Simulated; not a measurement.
```yaml
atoms:
  - { symbol: F, position_ang: [0.5520, -1.5492, 1.6216] }
  - { symbol: B, position_ang: [1.0655, -1.4658, 0.4138] }
  - { symbol: F, position_ang: [0.5576, -2.1832, -0.5644] }
  - { symbol: F, position_ang: [2.1747, -0.7865, 0.2196] }
  - { symbol: As, position_ang: [-0.7135, 0.9967, -0.2993] }
  - { symbol: H, position_ang: [-0.6393, 2.3041, 0.4662] }
  - { symbol: H, position_ang: [-0.6755, 1.6776, -1.6541] }
  - { symbol: H, position_ang: [-2.2291, 0.9492, -0.2593] }
```

Geometry: PBE0-D4/def2-TZVP; at this geometry the atoms fall into two loosely joined parts.

Level of theory: RKS PBE0-D4/def2-TZVPP.

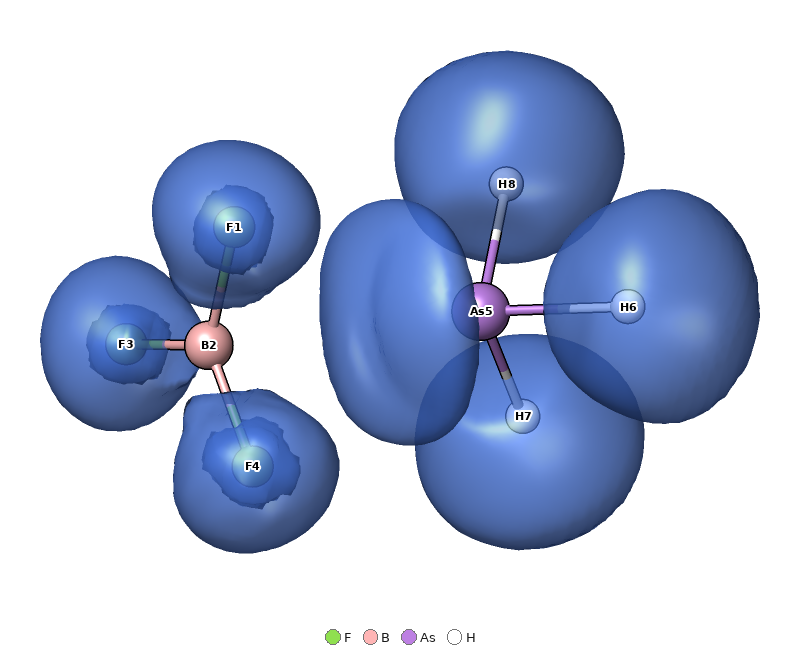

AsBF$_{3}$H$_{3}$. Isosurface of the electron localisation function at 0.75 (blue), seen at a tilt. Core shells and regions of very low density are left out.

> Where are the electrons localised?

At this value the surface marks out three regions around hydrogen nuclei, three regions on F in which the atom's valence shell and bonds are merged and one lobe on As, pointing away from the bonds (lone pairs).

Values along some short contacts:
B–F (1.32 Å): the ELF peaks at about 0.85 between the atoms: a polar covalent bond. As–H (1.52 Å): the ELF climbs to about 1 towards the hydrogen, as it does in any bond to H.

A run of the PBE0-D4/def2-TZVPP single point behind this (8 atoms in its input) took 2 s on 4 threads of AMD EPYC 7B13. Command: `dft run in.yaml --threads 4 --pin off --events-out ev --progress --plain --max-ram 10444MiB`. The host was shared with other jobs. The program was a development build.
